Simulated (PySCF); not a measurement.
# C3H9NSi: what the fields show

Input file:

```
{"job": {"kind": "nmr", "xc": "PBE0", "basis": "pcSseg-1"}, "charge": 0, "multiplicity": 1}
C     -1.081705    -1.300819    -0.571664
C     -0.648151    -0.191710     0.009789
C     -1.502890     1.036790     0.060081
Si     1.066929    -0.083941     0.799162
N      2.154524     0.232762    -0.503388
H     -0.483624    -2.196944    -0.608543
H     -2.054275    -1.370219    -1.038733
H     -1.720836     1.291533     1.096780
H     -2.442816     0.892542    -0.470848
H     -0.973985     1.880542    -0.380232
H      1.321541    -1.322103     1.557252
H      1.188615     1.072950     1.688799
H      2.041046    -0.282417    -1.362158
H      3.134949     0.340563    -0.298463
```

Run with:

```sh
OMP_NUM_THREADS=1 python probes_run.py task.json out
```

Geometry: GFN2-xTB.

Level of theory: PBE0/pcSseg-1, SCF density, gas phase, non-relativistic (PySCF 2.14.0).

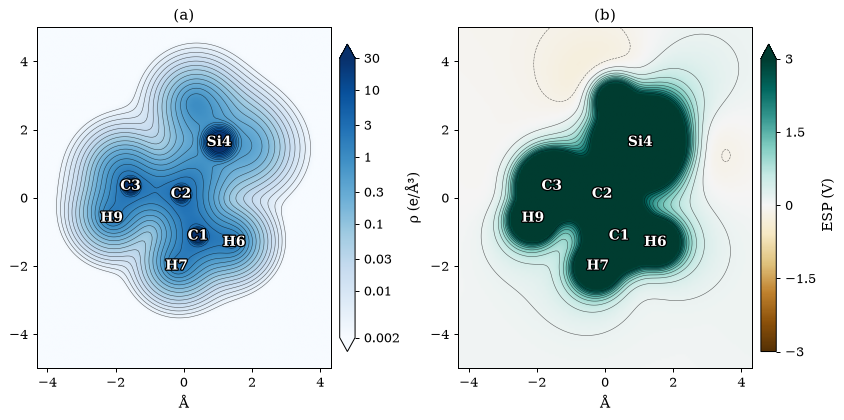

Figure 1. (a) electron density; (b) molecular electrostatic potential on the plane of atoms C2, C1 and H7.

Describe what can be read from this map.

Atoms in the plane: C, Si and H. C–C (1.33 Å): ρ at the midpoint is about 2.3 e/Å³. C–Si (1.89 Å): the density is about 0.94 e/Å³ at the midpoint. C–C (1.50 Å): ρ at the midpoint is about 1.7 e/Å³. C–H (1.08 Å): ρ is about 2 e/Å³ halfway. The potential has no marked negative region in this plane.

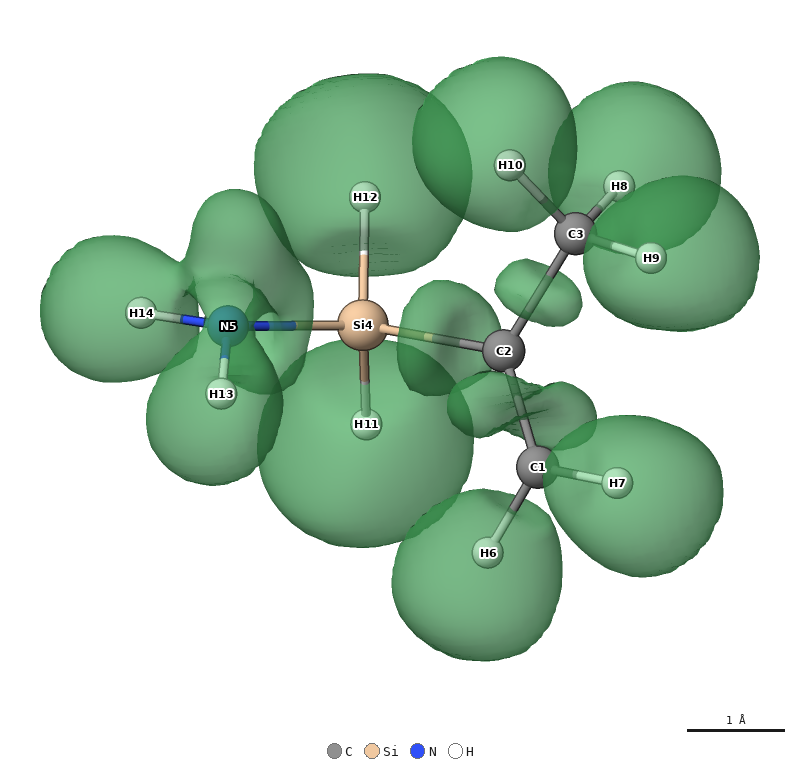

Figure 2. Isosurface of the ELF at 0.8 (green), seen at a tilt. Only the valence region is drawn (cores and ρ < 0.01 e/Å³ removed).

What do the ELF domains correspond to?

At this value the surface marks out two regions between bonded C–C atoms (shared pairs), one region between bonded C–Si atoms (shared pairs), seven regions around hydrogen nuclei and one joined region spread over several atoms (H, N), in which their bonds and any lone pairs are merged. Along the contacts the grid gives the following. C–C (1.33 Å): the ELF peaks at about 0.90 between the atoms; a multiple bond. Si–N (1.73 Å): the ELF peaks at about 0.90 between the atoms, as expected for a shared but strongly polarised pair.

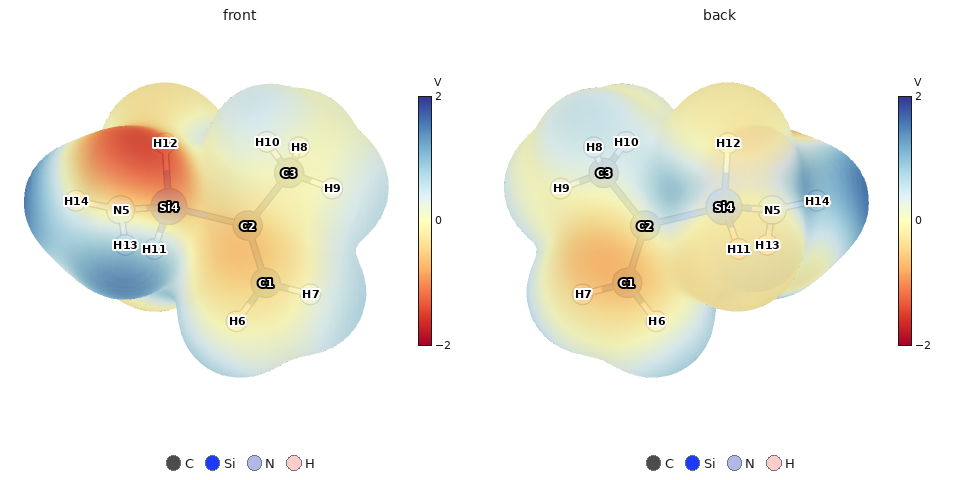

Figure 3. The molecular electrostatic potential painted on the density surface at 0.002 e/bohr³, seen from the front and from behind; red is negative and blue positive.

Describe the electrostatic potential map.

The most negative region (about −1.5 V, or −35 kcal/mol for a unit charge) lies over N5, the most positive (about +1.5 V, or +35 kcal/mol for a unit charge) over H13 and H14. N5 is a likely acceptor of a hydrogen bond.

What dipole moment does the calculation give?

Its dipole moment is 0.87 D.

The PBE0/pcSseg-1 NMR shielding run behind this (14 atoms in its input) took 14 s on one thread of Arm Neoverse V2, with a peak memory of 0.66 GiB. The host was shared with other jobs, which can slow a run.
